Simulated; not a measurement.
# 8 H2O + 1 CH3OH in a periodic box: molecular dynamics

Aim: see how the packed molecules move, order and perhaps react. The start is relaxed first. Runs: 300 steps of 0.5 fs under a Langevin thermostat at 1500 K; 400 steps of 0.5 fs under a Nosé-Hoover thermostat at 1500 K. The molecules were packed at random to 1.059 g/cm³.

All numbers below are computed with an electronic-structure code (DFT LDA, plane waves, PAW, scalar-relativistic, no spin polarisation).

**1. The structure to begin with**

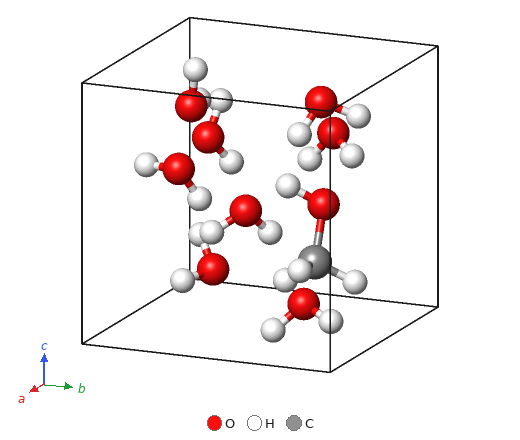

Start, viewed slightly off an axis; oxygen red, hydrogen white, carbon grey. Each atom of the cell is drawn once.

Its coordinates follow in the input file.

**2. Preparing the start**

Input file input.yaml:

```yaml
crystal:
  lattice:
    - [6.513188, 0.0, 0.0]
    - [0.0, 6.513188, 0.0]
    - [0.0, 0.0, 6.513188]
  atoms:
    - { symbol: O, position: [0.1528951, 0.1488002, 0.0773768] }
    - { symbol: H, position: [0.0876864, 0.070377, 0.1855979] }
    - { symbol: H, position: [0.2854008, 0.08346, 0.0604346] }
    - { symbol: O, position: [0.3997245, 0.6210898, 0.0577442] }
    - { symbol: H, position: [0.4533054, 0.7541512, 0.018528] }
    - { symbol: H, position: [0.4655939, 0.5266297, -0.0363444] }
    - { symbol: O, position: [0.7064016, 0.5211444, 0.4808185] }
    - { symbol: H, position: [0.7797551, 0.4160215, 0.4054356] }
    - { symbol: H, position: [0.6127092, 0.5785236, 0.3806012] }
    - { symbol: O, position: [0.5585507, 0.1864387, 0.5675814] }
    - { symbol: H, position: [0.4984785, 0.2447018, 0.444655] }
    - { symbol: H, position: [0.5245103, 0.0419195, 0.5592398] }
    - { symbol: O, position: [0.8639794, 0.8929259, 0.9771362] }
    - { symbol: H, position: [0.8063013, 1.0184645, 0.922114] }
    - { symbol: H, position: [0.9551288, 0.8451414, 0.8697929] }
    - { symbol: O, position: [0.3453422, 0.7171719, 0.7092125] }
    - { symbol: H, position: [0.4279398, 0.828141, 0.6546449] }
    - { symbol: H, position: [0.3385495, 0.6191349, 0.5976026] }
    - { symbol: O, position: [0.8365768, 0.3581237, 0.8966512] }
    - { symbol: H, position: [0.6920713, 0.3267181, 0.8809669] }
    - { symbol: H, position: [0.8526705, 0.3815194, 1.0426231] }
    - { symbol: O, position: [0.0932405, 0.1029505, 0.5626517] }
    - { symbol: H, position: [0.009759, 0.1603609, 0.4537985] }
    - { symbol: H, position: [0.0081115, 0.1158647, 0.6838971] }
    - { symbol: C, position: [0.884435, 0.8763759, 0.3671672] }
    - { symbol: O, position: [0.7891666, 0.8704846, 0.5636834] }
    - { symbol: H, position: [0.8250557, 1.0125912, 0.2903373] }
    - { symbol: H, position: [0.8404087, 0.7498431, 0.6343916] }
    - { symbol: H, position: [1.0519565, 0.8897204, 0.3777757] }
    - { symbol: H, position: [0.8465409, 0.741501, 0.2737496] }
basis:
  ecutwfc: 420.0
kpoints:
  mp_grid: { grid: [1, 1, 1] }
hamiltonian:
  xc: lda
scf:
  occupations: { method: fermi_dirac, width: 0.02 }
  lower_state_search: "off"
relax:
  f_tol: 0.3
  max_steps: 15
  adjacent_minimum: "off"
```

Command:

```sh
> dft run input.yaml --threads 1 --pin off --max-ram 3072MiB --backend cpu --events-out ev --progress --plain --runs-dir out
```

What it wrote (excerpt; [...] marks lines left out):

```text
Warning: RAYON_NUM_THREADS=1 ignored (pool sized by the plan → 1); use --threads N
[...]
Pseudopotentials: kind: paw
Pseudopotential: O, paw, valence charge 6, recommended cutoff 420 eV (normal), O.paw
Pseudopotential: H, paw, valence charge 1, recommended cutoff 420 eV (normal), H.paw
Pseudopotential: C, paw, valence charge 4, recommended cutoff 420 eV (normal), C.paw
Functional definition: SPW92
[...]
Crystal: 30 atoms, lattice volume = 276.300 Å³
Basis set: ecut = 420 eV, 5449 PW (Γ)
Bands: 69, of which v1, the nominal top of the filled ones, is band 39 counted from 1 (38 counted from 0)
Symmetry: 1 space group operations
Space group: P1 (ITA 1), of the structure as read, at distance tolerance 6.5e-5 Å
k-points: 1
[...]
SCF iter   1: F=—  HF=-5550.037058 eV  |F-HF|=—  |Δ(HF+E_count)|=         —  Δρ=9.25e-3  dr2=1.54e-1  ethr=1.77e-3  ⟨swp⟩=6.0  Hψ=322  notcnv=0  defer=7
[...]
relax step   1: F+E_penalty+E_count = -5549.98127038 eV  Δ(F+E_penalty+E_count) = +0.000e0 eV  max|allowed force component| = 2.078e0 eV/Å  Δτ_max = 0.0000 Å  (6 SCF iters, dr2 threshold 1.00e-4 eV, accepted)
[...]
relax step   5: F+E_penalty+E_count = -5553.17571641 eV  Δ(F+E_penalty+E_count) = -7.300e-1 eV  max|allowed force component| = 1.468e0 eV/Å  Δτ_max = 0.1950 Å  (6 SCF iters, dr2 threshold 1.00e-4 eV, accepted)
[...]
relax step   6: F+E_penalty+E_count = -5553.85095048 eV  Δ(F+E_penalty+E_count) = -6.752e-1 eV  max|allowed force component| = 1.169e0 eV/Å  Δτ_max = 0.1961 Å  (6 SCF iters, dr2 threshold 1.00e-4 eV, accepted)
```

**3. The log goes on: start relaxed**

The log, continued:

```text
preconditioner: auto → Resta (q_TF=auto, 2.210 Å⁻¹)  ε∞=2.3  [insulator: Δε(μ)=4.045 eV  Ē_g=17.374 eV  σ=0.020 eV  W_gap=1.00  n_scr=56 (ndim 8)  ℏωp=19.7 eV  f_vac=0.237  D(μ)=0.00/eV (n_scr^D=0)  ε∞_Penn≈2.3]
relax step   7: F+E_penalty+E_count = -5554.44338697 eV  Δ(F+E_penalty+E_count) = -5.924e-1 eV  max|allowed force component| = 1.097e0 eV/Å  Δτ_max = 0.1947 Å  (7 SCF iters, dr2 threshold 1.00e-4 eV, accepted)
preconditioner: auto → Resta (q_TF=auto, 2.210 Å⁻¹)  ε∞=2.3  [insulator: Δε(μ)=4.149 eV  Ē_g=17.448 eV  σ=0.020 eV  W_gap=1.00  n_scr=56 (ndim 8)  ℏωp=19.7 eV  f_vac=0.240  D(μ)=0.00/eV (n_scr^D=0)  ε∞_Penn≈2.3]
relax step   8: F+E_penalty+E_count = -5554.92475284 eV  Δ(F+E_penalty+E_count) = -4.814e-1 eV  max|allowed force component| = 7.536e-1 eV/Å  Δτ_max = 0.1943 Å  (6 SCF iters, dr2 threshold 1.00e-4 eV, accepted)
preconditioner: auto → Resta (q_TF=auto, 2.210 Å⁻¹)  ε∞=2.3  [insulator: Δε(μ)=4.200 eV  Ē_g=17.482 eV  σ=0.020 eV  W_gap=1.00  n_scr=56 (ndim 8)  ℏωp=19.7 eV  f_vac=0.243  D(μ)=0.00/eV (n_scr^D=0)  ε∞_Penn≈2.3]
relax step   9: F+E_penalty+E_count = -5555.29549565 eV  Δ(F+E_penalty+E_count) = -3.707e-1 eV  max|allowed force component| = 1.010e0 eV/Å  Δτ_max = 0.1952 Å  (6 SCF iters, dr2 threshold 1.00e-4 eV, accepted)
preconditioner: auto → Resta (q_TF=auto, 2.210 Å⁻¹)  ε∞=2.3  [insulator: Δε(μ)=4.285 eV  Ē_g=17.540 eV  σ=0.020 eV  W_gap=1.00  n_scr=56 (ndim 8)  ℏωp=19.7 eV  f_vac=0.244  D(μ)=0.00/eV (n_scr^D=0)  ε∞_Penn≈2.3]
relax step  10: F+E_penalty+E_count = -5555.54219033 eV  Δ(F+E_penalty+E_count) = -2.467e-1 eV  max|allowed force component| = 8.094e-1 eV/Å  Δτ_max = 0.1924 Å  (6 SCF iters, dr2 threshold 1.00e-4 eV, accepted)
preconditioner: auto → Resta (q_TF=auto, 2.210 Å⁻¹)  ε∞=2.3  [insulator: Δε(μ)=4.412 eV  Ē_g=17.586 eV  σ=0.020 eV  W_gap=1.00  n_scr=56 (ndim 8)  ℏωp=19.7 eV  f_vac=0.248  D(μ)=0.00/eV (n_scr^D=0)  ε∞_Penn≈2.3]
relax step  11: F+E_penalty+E_count = -5555.79314429 eV  Δ(F+E_penalty+E_count) = -2.510e-1 eV  max|allowed force component| = 5.994e-1 eV/Å  Δτ_max = 0.1950 Å  (6 SCF iters, dr2 threshold 1.00e-4 eV, accepted)
preconditioner: auto → Resta (q_TF=auto, 2.210 Å⁻¹)  ε∞=2.3  [insulator: Δε(μ)=4.535 eV  Ē_g=17.629 eV  σ=0.020 eV  W_gap=1.00  n_scr=56 (ndim 8)  ℏωp=19.7 eV  f_vac=0.254  D(μ)=0.00/eV (n_scr^D=0)  ε∞_Penn≈2.3]
relax step  12: F+E_penalty+E_count = -5556.01570798 eV  Δ(F+E_penalty+E_count) = -2.226e-1 eV  max|allowed force component| = 4.293e-1 eV/Å  Δτ_max = 0.1951 Å  (6 SCF iters, dr2 threshold 1.00e-4 eV, accepted)
preconditioner: auto → Resta (q_TF=auto, 2.210 Å⁻¹)  ε∞=2.2  [insulator: Δε(μ)=4.647 eV  Ē_g=17.675 eV  σ=0.020 eV  W_gap=1.00  n_scr=56 (ndim 8)  ℏωp=19.7 eV  f_vac=0.263  D(μ)=0.00/eV (n_scr^D=0)  ε∞_Penn≈2.2]
relax step  13: F+E_penalty+E_count = -5556.22617952 eV  Δ(F+E_penalty+E_count) = -2.105e-1 eV  max|allowed force component| = 4.697e-1 eV/Å  Δτ_max = 0.2000 Å  (6 SCF iters, dr2 threshold 9.46e-5 eV, accepted)
preconditioner: auto → Resta (q_TF=auto, 2.210 Å⁻¹)  ε∞=2.2  [insulator: Δε(μ)=4.779 eV  Ē_g=17.730 eV  σ=0.020 eV  W_gap=1.00  n_scr=56 (ndim 8)  ℏωp=19.7 eV  f_vac=0.270  D(μ)=0.00/eV (n_scr^D=0)  ε∞_Penn≈2.2]
relax step  14: F+E_penalty+E_count = -5556.42651948 eV  Δ(F+E_penalty+E_count) = -2.003e-1 eV  max|allowed force component| = 2.688e-1 eV/Å  Δτ_max = 0.1949 Å  (6 SCF iters, dr2 threshold 1.00e-4 eV, accepted)
preconditioner: auto → Resta (q_TF=auto, 2.210 Å⁻¹)  ε∞=2.2  [insulator: Δε(μ)=4.786 eV  Ē_g=17.703 eV  σ=0.020 eV  W_gap=1.00  n_scr=56 (ndim 8)  ℏωp=19.7 eV  f_vac=0.268  D(μ)=0.00/eV (n_scr^D=0)  ε∞_Penn≈2.2]
relax step  15: F+E_penalty+E_count = -5556.42652185 eV  Δ(F+E_penalty+E_count) = -2.370e-6 eV  max|allowed force component| = 2.682e-1 eV/Å  Δτ_max = 0.0000 Å  (4 SCF iters, accepted)
Free energy (F): -5556.426522 eV
Harris-Foulkes:  -5556.426522 eV  (|F-HF|=1.59e-8)
Internal energy: -5556.426522 eV  (E = F + TS)
E sigma→0 (E₀):  -5556.426522 eV
Fermi energy:    -0.191693 eV
--- Per-component energies (eV) ---
  E_band       = -728.269624
  E_kinetic    = 1928.247864
  E_local      = -6184.445192  (includes V_loc(G=0)·N_el)
  E_nonlocal   = 512.796278
  E_hartree    = 2243.817744
  E_xc         = -865.172823
  E_vxc        = -1113.967118  (∫ρ·V_xc dr)
  E_paw        = -1432.240521  (= ΣΔE_a)
  E_vpaw       = -358.529060  (= ΣTr[D̂ρ^β])
  E_aug_tail   = 0.000100  (compensation charges beyond the density's cutoff)
  E_ewald      = -1760.365099
  E_core_change = 0.935126  (= ΣΔE_core)
  E_smearing   = -0.000000  (= −TS)
  E_closure    = -0.000000  (closes the sum)
  Σ components = -5556.426522   (vs F -5556.426522, Δ=0.00e0)
--- Forces (eV/Å), atoms counted from 1 ---
  atom   1  O      0.16763245    -0.00027255    -0.19911351
  atom   2  H      0.00128369     0.00644272     0.09985481
  atom   3  H     -0.21080408    -0.03754197     0.20781596
  atom   4  O      0.04768360    -0.03888161    -0.03493078
  atom   5  H      0.12289989     0.02160051    -0.00242434
[...]
  atom   6  H      0.15274216    -0.02860189    -0.03493244
  atom   7  O     -0.14789677    -0.09755425    -0.22509000
  atom   8  H     -0.01724968     0.09519260     0.02234865
  atom   9  H      0.03644642     0.06830843     0.03169939
  atom  10  O      0.05002085    -0.06180170    -0.06934062
  atom  11  H     -0.03466900     0.03440106    -0.00613057
  atom  12  H     -0.10441108     0.03062540     0.01602470
  atom  13  O      0.04751143     0.07141360    -0.04451491
  atom  14  H     -0.02007049     0.02389627     0.03106175
  atom  15  H     -0.09525434    -0.00545021    -0.01671241
  atom  16  O      0.26819666     0.24238350    -0.22471561
  atom  17  H     -0.15804254    -0.22547471     0.19823471
  atom  18  H     -0.05252966    -0.01293537     0.14530467
  atom  19  O      0.00630292    -0.02410541    -0.01148476
  atom  20  H      0.06845756     0.03899817     0.04679992
  atom  21  H     -0.13681089     0.02399518    -0.08438592
  atom  22  O     -0.02845685    -0.03122149    -0.00642678
  atom  23  H      0.03038750    -0.01433879    -0.02986383
  atom  24  H      0.01644164     0.00733910     0.00448482
  atom  25  C      0.07610046     0.03808005     0.11991072
  atom  26  O      0.07360834    -0.06985936    -0.02345138
  atom  27  H     -0.01465171    -0.05480786     0.04269562
  atom  28  H     -0.05380997    -0.01599466    -0.00830063
  atom  29  H     -0.12496743     0.01537319     0.02225624
  atom  30  H      0.03379293     0.00070808     0.03341535
  max |Σ_I F_I| component: 1.16e-4 eV/Å
--- Relaxed structure (15 steps of the walk, 15 accepted, 0 SCFs on fresh bases) ---
  F+E_penalty+E_count = -5556.42652185 eV   max|allowed force component| = 2.682e-1 eV/Å
  atoms:
    - { symbol: O, position: [0.19228921557357717, 0.08841015646248576, 0.15499578427017532] }
    - { symbol: H, position: [0.1015022255175455, 0.0007086652265791735, 0.06902081140593586] }
    - { symbol: H, position: [0.29325451842166844, 0.14588496592196956, 0.05993817999169211] }
    - { symbol: O, position: [0.5919509527445028, 0.5984117633585279, 0.05405626586739681] }
    - { symbol: H, position: [0.6837780766814352, 0.7197235025157835, 0.0248585799514034] }
    - { symbol: H, position: [0.47384042132759946, 0.6198893584307826, -0.04404227179119655] }
    - { symbol: O, position: [0.5882852649953811, 0.5259953971256095, 0.4550536152007895] }
    - { symbol: H, position: [0.5876578508656669, 0.37611982824669643, 0.49490264575408655] }
    - { symbol: H, position: [0.5741946327758699, 0.5415829175979038, 0.30045078768675787] }
    - { symbol: O, position: [0.5365713793016366, 0.16358057112889546, 0.6202324016436718] }
    - { symbol: H, position: [0.37987175451901267, 0.17412185833204866, 0.6116944379824211] }
    - { symbol: H, position: [0.6024826171143228, 0.026786828448263467, 0.5864285129906265] }
    - { symbol: O, position: [0.8644250202161234, 0.8871616996926117, 0.9525563915663424] }
    - { symbol: H, position: [0.8343934077968939, 1.038842198894589, 0.9478036859081601] }
    - { symbol: H, position: [0.8655986422870002, 0.8547229827615844, 0.8003250568219707] }
    - { symbol: O, position: [0.33206785537645594, 0.6824344316000545, 0.7436482415231064] }
    - { symbol: H, position: [0.35744359191365865, 0.8282036330372015, 0.7153157277500523] }
    - { symbol: H, position: [0.397421396490185, 0.6129260191670892, 0.6223199961969396] }
    - { symbol: O, position: [0.8247742676350354, 0.2810111301716348, 0.8554798034071883] }
    - { symbol: H, position: [0.6965257464216548, 0.24838597442738233, 0.7726082382290541] }
    - { symbol: H, position: [0.7827434906492496, 0.3976311415195625, 0.9437781411801491] }
    - { symbol: O, position: [0.15879672576685627, 0.24538699582023596, 0.5832290000742935] }
    - { symbol: H, position: [0.11560684837618275, 0.2083439374117674, 0.4436613783801516] }
    - { symbol: H, position: [0.03821829693481848, 0.26825311593780216, 0.6748371559089926] }
    - { symbol: C, position: [0.887080938059143, 0.8930627882450766, 0.38941990578737884] }
    - { symbol: O, position: [0.7723565893502645, 0.8464223882756882, 0.567758981075424] }
    - { symbol: H, position: [0.8593691164899111, 1.0545866894533598, 0.3442438008292138] }
    - { symbol: H, position: [0.707649854332265, 0.7037297254196158, 0.5409720057389059] }
    - { symbol: H, position: [1.053334740094471, 0.8704992055068972, 0.4152811312443868] }
    - { symbol: H, position: [0.8387600619716091, 0.7974706298622986, 0.25903660742452683] }
```

Wall time 23 s (1 thread of Arm Neoverse V1, shared host); peak memory 0.32 GiB.

Step by step:

```tsv
step	energy from step 1 (eV/cell)	largest force component (eV/Å)
1	0.0000	2.0780
2	-1.0362	0.9941
3	-1.7357	2.3675
4	-2.4644	1.6892
5	-3.1944	1.4681
6	-3.8697	1.1692
7	-4.4621	1.0972
8	-4.9435	0.7536
9	-5.3142	1.0104
10	-5.5609	0.8094
11	-5.8119	0.5994
12	-6.0344	0.4293
13	-6.2449	0.4697
14	-6.4452	0.2688
15	-6.4453	0.2682
```

Step 1 is the start. Step 15 solves the same geometry again.

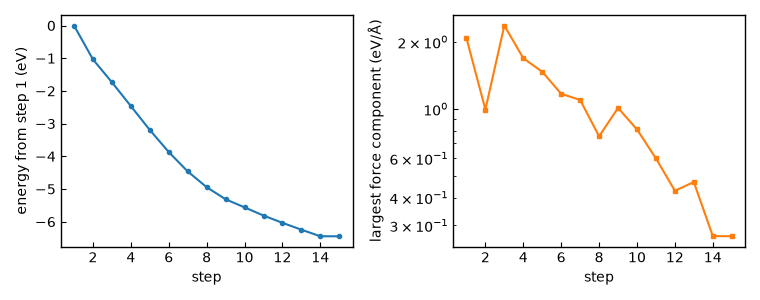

How energy and force went from step to step.

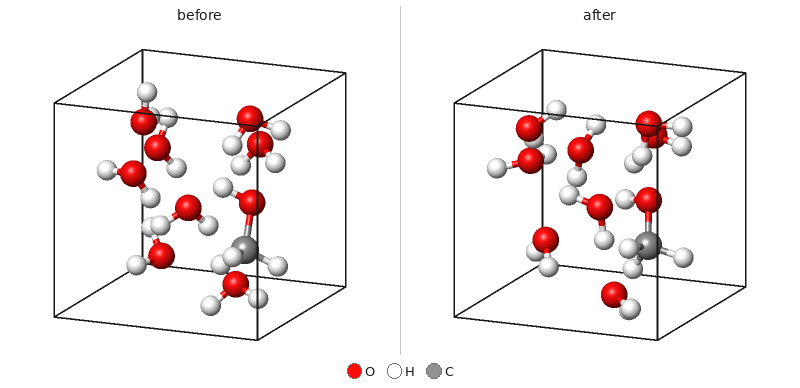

The structure before (left) and after (right), drawn at the same scale. Each atom of the cell is drawn once.

Largest move: H5, 1.52 Å.

**4. Run 1**

300 steps of 0.5 fs under a Langevin thermostat at 1500 K, from the relaxed start. H is given a mass of 2.014 u.

Input file input.yaml:

```yaml
crystal:
  lattice:
    - [6.513188, 0.0, 0.0]
    - [0.0, 6.513188, 0.0]
    - [0.0, 0.0, 6.513188]
  atoms:
    - { symbol: O, position: [0.19228922, 0.08841016, 0.15499578] }
    - { symbol: H, position: [0.10150223, 0.00070867, 0.06902081] }
    - { symbol: H, position: [0.29325452, 0.14588497, 0.05993818] }
    - { symbol: O, position: [0.59195095, 0.59841176, 0.05405627] }
    - { symbol: H, position: [0.68377808, 0.7197235, 0.02485858] }
    - { symbol: H, position: [0.47384042, 0.61988936, -0.04404227] }
    - { symbol: O, position: [0.58828526, 0.5259954, 0.45505362] }
    - { symbol: H, position: [0.58765785, 0.37611983, 0.49490265] }
    - { symbol: H, position: [0.57419463, 0.54158292, 0.30045079] }
    - { symbol: O, position: [0.53657138, 0.16358057, 0.6202324] }
    - { symbol: H, position: [0.37987175, 0.17412186, 0.61169444] }
    - { symbol: H, position: [0.60248262, 0.02678683, 0.58642851] }
    - { symbol: O, position: [0.86442502, 0.8871617, 0.95255639] }
    - { symbol: H, position: [0.83439341, 1.0388422, 0.94780369] }
    - { symbol: H, position: [0.86559864, 0.85472298, 0.80032506] }
    - { symbol: O, position: [0.33206786, 0.68243443, 0.74364824] }
    - { symbol: H, position: [0.35744359, 0.82820363, 0.71531573] }
    - { symbol: H, position: [0.3974214, 0.61292602, 0.62232] }
    - { symbol: O, position: [0.82477427, 0.28101113, 0.8554798] }
    - { symbol: H, position: [0.69652575, 0.24838597, 0.77260824] }
    - { symbol: H, position: [0.78274349, 0.39763114, 0.94377814] }
    - { symbol: O, position: [0.15879673, 0.245387, 0.583229] }
    - { symbol: H, position: [0.11560685, 0.20834394, 0.44366138] }
    - { symbol: H, position: [0.0382183, 0.26825312, 0.67483716] }
    - { symbol: C, position: [0.88708094, 0.89306279, 0.38941991] }
    - { symbol: O, position: [0.77235659, 0.84642239, 0.56775898] }
    - { symbol: H, position: [0.85936912, 1.05458669, 0.3442438] }
    - { symbol: H, position: [0.70764985, 0.70372973, 0.54097201] }
    - { symbol: H, position: [1.05333474, 0.87049921, 0.41528113] }
    - { symbol: H, position: [0.83876006, 0.79747063, 0.25903661] }
basis:
  ecutwfc: 420.0
kpoints:
  mp_grid: { grid: [1, 1, 1] }
hamiltonian:
  xc: lda
scf:
  occupations: { method: fermi_dirac, width: 0.02 }
  lower_state_search: "off"
md:
  timestep: 0.5
  n_steps: 300
  ensemble: nvt_langevin
  temperature: 1500.0
  initial_velocities: maxwell_boltzmann
  seed: 793467
  friction: 0.02
  masses: [{ species: H, mass: 2.014 }]
```

Command:

```sh
> dft run input.yaml --threads 1 --pin off --max-ram 3072MiB --backend cpu --events-out ev --progress --plain --runs-dir out
```

What it wrote (excerpt; [...] marks lines left out):

```text
Warning: md: disabling space-group detection — thermal motion breaks the input geometry's symmetry, so no spatial operation reduces the k-mesh or symmetrises the density; time reversal is kept, so that k and −k are solved as one point where they differ and the mesh holds both, and exact [...]
Warning: RAYON_NUM_THREADS=1 ignored (pool sized by the plan → 1); use --threads N
[...]
[... 3 set-up lines as earlier in the session ...]
[...]
Basis set: ecut = 420 eV, 5449 PW (Γ)
Bands: 69, of which v1, the nominal top of the filled ones, is band 39 counted from 1 (38 counted from 0)
[... 1 set-up line as earlier in the session ...]
k-points: 1
[...]
SCF iter   1: F=—  HF=-5556.468937 eV  |F-HF|=—  |Δ(HF+E_count)|=         —  Δρ=8.64e-3  dr2=1.30e-1  ethr=1.77e-3  ⟨swp⟩=6.0  Hψ=319  notcnv=0  defer=11
[...]
md step     0: t =     0.00 fs  T =  1450.0 K  F+E_penalty+E_count = -5556.42652191 eV  E_kin = 5.622810 eV  (9 SCF iters)
[...]
md step     2: t =     1.00 fs  T =  1393.9 K  F+E_penalty+E_count = -5556.12818720 eV  E_kin = 5.405330 eV  (8 SCF iters)
[...]
md step     3: t =     1.50 fs  T =  1310.5 K  F+E_penalty+E_count = -5555.82318245 eV  E_kin = 5.081755 eV  (8 SCF iters)
```

**5. More of the same log: dynamics from the start**

Output, continued (excerpt; [...] marks lines left out):

```text
md step     4: t =     2.00 fs  T =  1248.7 K  F+E_penalty+E_count = -5555.49163045 eV  E_kin = 4.842072 eV  (8 SCF iters)
[...]
md step    20: t =    10.00 fs  T =   706.2 K  F+E_penalty+E_count = -5552.89772540 eV  E_kin = 2.738437 eV  (8 SCF iters)
[...]
md step    36: t =    18.00 fs  T =   979.2 K  F+E_penalty+E_count = -5552.55148879 eV  E_kin = 3.797158 eV  (6 SCF iters)
[...]
  atom   3  H      1.24795571     1.38543012     1.24632726
  atom   4  O      3.81532000    -2.54624324     3.70207309
  atom   5  H     -3.02068010     2.49873708    -0.67911669
  atom   6  H     -0.29033582     0.55703950    -1.85139959
  atom   7  O      0.53279112    -0.39108600     0.78004459
  atom   8  H     -0.17809864    -0.10585649     0.58880119
[...]
--- MD trajectory: 300 steps, t = 0.0 → 150.0 fs ---
  final state: T = 1410.4 K   F+E_penalty+E_count = -5551.50695382 eV   E_kin = 5.469152 eV
```

Wall time 5.4 min (1 thread of Arm Neoverse V1, shared host); peak memory 0.33 GiB.

(Continued in part 2 of 3.)
